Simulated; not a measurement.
**AlH2F2: geometry relaxation (part 1 of 2)**

System: AlH2F2, multiplicity 2.
Method: UKS r2SCAN-D4/6-31G*.

The run did not end well. The input holds or restrains some coordinates. It belongs to a series of runs on one base structure; here: pulled along the bonds that form and break, towards end B.

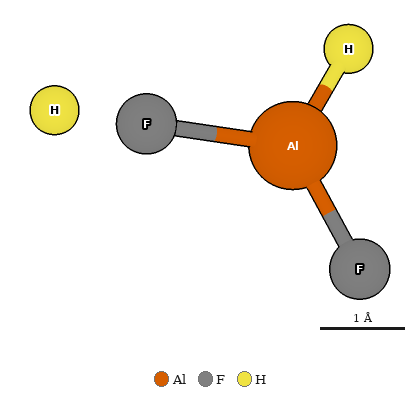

**Figure 1.** The structure as given in the input (ball-and-stick view, seen at a tilt). Sticks mark near contacts. Bond lengths as drawn: Al–F 1.69 to 1.94 Å and Al–H 1.56 Å.

## What the run reported

| quantity | value |
| --- | --- |
| outcome | not converged |
| hardware | 1 thread of Arm Neoverse V1, 24 GiB of memory available, shared host |
| wall time | 1.8 min |
| peak memory | 0.16 GiB |

The run did not converge: “geometry relaxation did not converge after 25 steps: max|allowed force component| = 3.20e-1 eV/Å without the restraints, 2.99e-1 eV/Å with the forces of `relax.restrain` added, the figure compared with `relax.f_tol` (threshold 1.5e-1). Raise `relax.max_steps` over both its present limit and 25, loosen `relax.f_tol`, or start from a geometry closer to equilibrium …” Its last values are not results.

## Input file
```yaml
crystal:
  periodic: [false, false, false]
  atoms:
    - { symbol: Al, position_ang: [0.0, 0.0, 0.0] }
    - { symbol: F, position_ang: [0.0, 0.0, 1.94] }
    - { symbol: F, position_ang: [1.4635, 0.0, -0.845] }
    - { symbol: H, position_ang: [-1.351, 0.0, -0.78] }
    - { symbol: H, position_ang: [0.0, 0.0, 3.16] }
magnetization:
  spin_polarized: true
  initial_magnetization: 1
basis:
  gaussian: { orbitals: "6-31G*" }
hamiltonian:
  xc: r2scan
  dispersion: d4
relax:
  f_tol: 0.15
  max_steps: 25
  restrain:
    - { distance: [1, 4], at: 0.92, k: 30.0 }
    - { distance: [0, 1], at: 2.89, k: 30.0 }
output:
  orbitals: {}
```

Command:
```bash
dft run input.yaml --threads 1 --pin off --max-ram 2048MiB --backend cpu --events-out ev --progress --plain --runs-dir out
```

## What the program printed
```
The last accepted step is kept in [file] (removed where the run ends without a failure and the disk answers)
Engine: dft, aarch64-unknown-linux-gnu
Functional definition: r2SCAN
  parameter k0 = 0.174
  parameter k1 = 0.065
  parameter a1 = 4.9479
  exchange = r2scan_x(k0 = k0, k1 = k1, a1 = a1)
  correlation = r2scan_c
552 factors; their error is unknown
mean field evaluation 1: about -12055.9292 eV, gradient 3.0e1 eV
mean field evaluation 2: about -12043.3741 eV, gradient 6.9e1 eV
mean field evaluation 4: about -12059.0686 eV, gradient 3.9e0 eV
mean field evaluation 8: about -12059.1202 eV, gradient 1.2e-1 eV
mean field evaluation 16: about -12059.0991 eV, gradient 1.7e-5 eV
mean field -12059.09910537 eV, -443.1637181714 hartree, gradient 1.7e-5 eV, S^2 0.757587; 0 other end points of the search recorded, 0 dependent functions left out
the calculation of the forces begins
reference -12059.09912396 eV, -443.1637188547 hartree; 17, 16 occupied and 36, 37 virtual orbitals, 552 factors
relax step   1: F+E_penalty+E_count = -12059.11079656 eV  Δ(F+E_penalty+E_count) = +0.000e0 eV  max|allowed force component| = 2.722e0 eV/Å  E_restraint = 14.88750000 eV  max|allowed force component, restraints' pulls added| = 3.478e1 eV/Å  Δτ_max = 0.0000 Å  (34 SCF iters, accepted)
  distance F 1 - H 4 = 1.2200 Å
  distance Al 0 - F 1 = 1.9400 Å
these checks for a lower state are left out or cut short: starts, cluster_reference, orbital_swaps, neighbouring_geometries, increment
552 factors; their error is unknown
mean field -12058.85700710 eV, -443.1548212242 hartree, gradient 2.4e-5 eV, S^2 0.756853; 0 other end points of the search recorded, 0 dependent functions left out
[... from here on the field's lines of each further geometry are left out, up to the last ...]
relax step   2: F+E_penalty+E_count = -12058.86882766 eV  Δ(F+E_penalty+E_count) = +2.420e-1 eV  max|allowed force component| = 2.261e0 eV/Å  E_restraint = 5.50688059 eV  max|allowed force component, restraints' pulls added| = 2.436e1 eV/Å  Δτ_max = 0.1947 Å  (39 SCF iters, accepted)
relax step   3: F+E_penalty+E_count = -12058.73636429 eV  Δ(F+E_penalty+E_count) = +1.325e-1 eV  max|allowed force component| = 7.023e0 eV/Å  E_restraint = 1.18009290 eV  max|allowed force component, restraints' pulls added| = 9.201e0 eV/Å  Δτ_max = 0.1948 Å  (37 SCF iters, accepted)
relax step   4: F+E_penalty+E_count = -12059.21012652 eV  Δ(F+E_penalty+E_count) = -4.738e-1 eV  max|allowed force component| = 1.595e0 eV/Å  E_restraint = 0.06989029 eV  max|allowed force component, restraints' pulls added| = 1.982e0 eV/Å  Δτ_max = 0.1995 Å  (34 SCF iters, accepted)
relax step   5: F+E_penalty+E_count = -12059.45776688 eV  Δ(F+E_penalty+E_count) = -2.476e-1 eV  max|allowed force component| = 4.409e-1 eV/Å  E_restraint = 0.00128485 eV  max|allowed force component, restraints' pulls added| = 2.847e-1 eV/Å  Δτ_max = 0.1945 Å  (31 SCF iters, accepted)
relax step   6: F+E_penalty+E_count = -12059.48745012 eV  Δ(F+E_penalty+E_count) = -2.968e-2 eV  max|allowed force component| = 5.671e-1 eV/Å  E_restraint = 0.00328712 eV  max|allowed force component, restraints' pulls added| = 3.152e-1 eV/Å  Δτ_max = 0.1733 Å  (32 SCF iters, accepted)
relax step   7: F+E_penalty+E_count = -12059.49532881 eV  Δ(F+E_penalty+E_count) = -7.879e-3 eV  max|allowed force component| = 3.062e-1 eV/Å  E_restraint = 0.00334239 eV  max|allowed force component, restraints' pulls added| = 1.532e-1 eV/Å  Δτ_max = 0.0414 Å  (32 SCF iters, accepted)
relax step   8: F+E_penalty+E_count = -12059.49719034 eV  Δ(F+E_penalty+E_count) = -1.862e-3 eV  max|allowed force component| = 3.584e-1 eV/Å  E_restraint = 0.00254754 eV  max|allowed force component, restraints' pulls added| = 1.900e-1 eV/Å  Δτ_max = 0.0250 Å  (32 SCF iters, accepted)
relax step   9: F+E_penalty+E_count = -12059.52224216 eV  Δ(F+E_penalty+E_count) = -2.505e-2 eV  max|allowed force component| = 2.554e-1 eV/Å  E_restraint = 0.01876902 eV  max|allowed force component, restraints' pulls added| = 6.928e-1 eV/Å  Δτ_max = 0.1950 Å  (34 SCF iters, accepted)
relax step  10: F+E_penalty+E_count = -12059.54733780 eV  Δ(F+E_penalty+E_count) = -2.510e-2 eV  max|allowed force component| = 9.003e-1 eV/Å  E_restraint = 0.03116064 eV  max|allowed force component, restraints' pulls added| = 1.795e0 eV/Å  Δτ_max = 0.1938 Å  (34 SCF iters, accepted)
relax step  11: F+E_penalty+E_count = -12059.55807921 eV  Δ(F+E_penalty+E_count) = -1.074e-2 eV  max|allowed force component| = 7.470e-1 eV/Å  E_restraint = 0.02405223 eV  max|allowed force component, restraints' pulls added| = 1.546e0 eV/Å  Δτ_max = 0.0410 Å  (33 SCF iters, accepted)
relax step  12: F+E_penalty+E_count = -12059.59398602 eV  Δ(F+E_penalty+E_count) = -3.591e-2 eV  max|allowed force component| = 2.645e-1 eV/Å  E_restraint = 0.00153559 eV  max|allowed force component, restraints' pulls added| = 7.064e-2 eV/Å  Δτ_max = 0.1692 Å  (32 SCF iters, accepted)
relax step  13: F+E_penalty+E_count = -12059.57624557 eV  Δ(F+E_penalty+E_count) = +1.774e-2 eV  max|allowed force component| = 1.479e0 eV/Å  E_restraint = 0.04178207 eV  max|allowed force component, restraints' pulls added| = 2.789e0 eV/Å  Δτ_max = 0.1965 Å  (38 SCF iters, rejected (line search))
relax step  14: F+E_penalty+E_count = -12059.60543986 eV  Δ(F+E_penalty+E_count) = -1.145e-2 eV  max|allowed force component| = 2.637e-1 eV/Å  E_restraint = 0.00668595 eV  max|allowed force component, restraints' pulls added| = 6.953e-1 eV/Å  Δτ_max = 0.0959 Å  (32 SCF iters, accepted)
relax step  15: F+E_penalty+E_count = -12059.61524691 eV  Δ(F+E_penalty+E_count) = -9.807e-3 eV  max|allowed force component| = 1.781e-1 eV/Å  E_restraint = 0.00247483 eV  max|allowed force component, restraints' pulls added| = 2.068e-1 eV/Å  Δτ_max = 0.1000 Å  (31 SCF iters, accepted)
relax step  16: F+E_penalty+E_count = -12059.63445317 eV  Δ(F+E_penalty+E_count) = -1.921e-2 eV  max|allowed force component| = 3.538e-1 eV/Å  E_restraint = 0.00310314 eV  max|allowed force component, restraints' pulls added| = 3.829e-1 eV/Å  Δτ_max = 0.1500 Å  (36 SCF iters, accepted)
relax step  17: F+E_penalty+E_count = -12059.63894070 eV  Δ(F+E_penalty+E_count) = -4.488e-3 eV  max|allowed force component| = 3.916e-1 eV/Å  E_restraint = 0.00362813 eV  max|allowed force component, restraints' pulls added| = 4.742e-1 eV/Å  Δτ_max = 0.0283 Å  (32 SCF iters, accepted)
relax step  18: F+E_penalty+E_count = -12059.62191833 eV  Δ(F+E_penalty+E_count) = +1.702e-2 eV  max|allowed force component| = 1.322e0 eV/Å  E_restraint = 0.04111526 eV  max|allowed force component, restraints' pulls added| = 2.510e0 eV/Å  Δτ_max = 0.1946 Å  (37 SCF iters, rejected (line search))
relax step  19: F+E_penalty+E_count = -12059.65717226 eV  Δ(F+E_penalty+E_count) = -1.823e-2 eV  max|allowed force component| = 3.782e-1 eV/Å  E_restraint = 0.00346372 eV  max|allowed force component, restraints' pulls added| = 4.021e-1 eV/Å  Δτ_max = 0.0973 Å  (31 SCF iters, accepted)
relax step  20: F+E_penalty+E_count = -12059.68694332 eV  Δ(F+E_penalty+E_count) = -2.977e-2 eV  max|allowed force component| = 2.646e-1 eV/Å  E_restraint = 0.00282809 eV  max|allowed force component, restraints' pulls added| = 3.284e-1 eV/Å  Δτ_max = 0.0895 Å  (31 SCF iters, accepted)
relax step  21: F+E_penalty+E_count = -12059.72451991 eV  Δ(F+E_penalty+E_count) = -3.758e-2 eV  max|allowed force component| = 6.180e-1 eV/Å  E_restraint = 0.01307999 eV  max|allowed force component, restraints' pulls added| = 1.247e0 eV/Å  Δτ_max = 0.1462 Å  (36 SCF iters, accepted)
relax step  22: F+E_penalty+E_count = -12059.72767632 eV  Δ(F+E_penalty+E_count) = -3.156e-3 eV  max|allowed force component| = 3.548e-1 eV/Å  E_restraint = 0.00657408 eV  max|allowed force component, restraints' pulls added| = 6.526e-1 eV/Å  Δτ_max = 0.0952 Å  (33 SCF iters, accepted)
relax step  23: F+E_penalty+E_count = -12059.73414007 eV  Δ(F+E_penalty+E_count) = -6.464e-3 eV  max|allowed force component| = 1.289e0 eV/Å  E_restraint = 0.03539220 eV  max|allowed force component, restraints' pulls added| = 2.437e0 eV/Å  Δτ_max = 0.1963 Å  (37 SCF iters, rejected (line search))
the calculation of the forces begins
reference -12059.75791083 eV, -443.1879288256 hartree; 17, 16 occupied and 36, 37 virtual orbitals, 552 factors
relax step  24: F+E_penalty+E_count = -12059.76960722 eV  Δ(F+E_penalty+E_count) = -4.193e-2 eV  max|allowed force component| = 3.181e-1 eV/Å  E_restraint = 0.01198541 eV  max|allowed force component, restraints' pulls added| = 7.828e-1 eV/Å  Δτ_max = 0.0960 Å  (33 SCF iters, accepted)
  distance F 1 - H 4 = 0.9434 Å
  distance Al 0 - F 1 = 2.8741 Å
these checks for a lower state are left out or cut short: starts, cluster_reference, orbital_swaps, neighbouring_geometries, increment
552 factors; their error is unknown
mean field -12059.77307689 eV, -443.1884861680 hartree, gradient 2.2e-5 eV, S^2 0.753638; 0 other end points of the search recorded, 0 dependent functions left out
the calculation of the forces begins
reference -12059.77309439 eV, -443.1884868109 hartree; 17, 16 occupied and 36, 37 virtual orbitals, 552 factors
relax step  25: F+E_penalty+E_count = -12059.78488566 eV  Δ(F+E_penalty+E_count) = -1.528e-2 eV  max|allowed force component| = 3.202e-1 eV/Å  E_restraint = 0.00526365 eV  max|allowed force component, restraints' pulls added| = 2.991e-1 eV/Å  Δτ_max = 0.0975 Å  (31 SCF iters, accepted)
  distance F 1 - H 4 = 0.9354 Å
  distance Al 0 - F 1 = 2.8794 Å
```

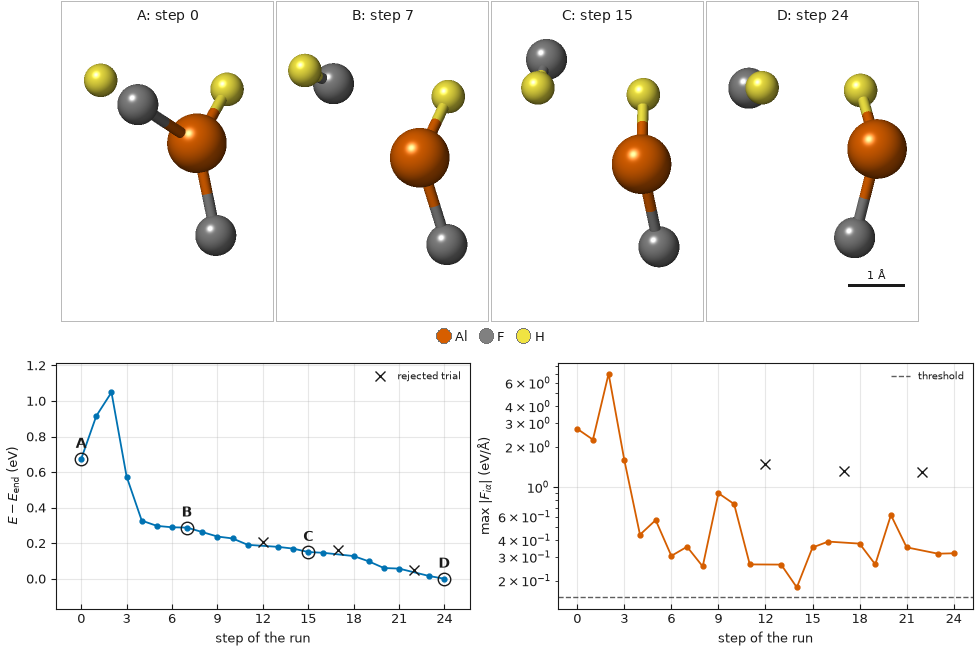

**Figure 2.** Frames of the restrained relaxation (ball-and-stick view, seen at a tilt) above the curves, on which the letters mark them (the first geometry is step 0 here and step 1 in the log).

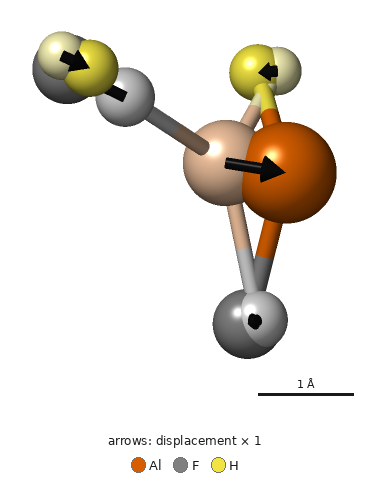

**Figure 3.** Start (faint) and end (solid) with the displacements as black arrows, at true length (ball-and-stick view, seen at a tilt). The two geometries are laid on each other by the best rigid fit. The relaxation stopped without meeting its thresholds, so the last structure isn't shown to be converged. The energy falls by 0.674 eV in 24 geometry steps. The largest force component goes from 2.7 to 0.32 eV/Å. The line search rejected the trial steps at points 12, 17, 22 (counted from 0) and went back. The atom that moves furthest after the best rigid fit is F2 (0.68 Å). Largest moves by element: F 0.68 Å, Al 0.65 Å, H 0.33 Å. Among the contacts that change: Al1–F2 1.940 → 2.879 Å, F2–H5 1.220 → 0.935 Å, Al1–H4 1.560 → 1.614 Å, Al1–F3 1.690 → 1.669 Å. New bonds form: F2–H5 (1.22 → 0.94 Å). Bonds break: Al1–F2 (1.94 → 2.88 Å). Among the angles that change: F3–Al1–H4 120.0° → 116.4°. (Atoms are counted from 1 in the order of the input.)
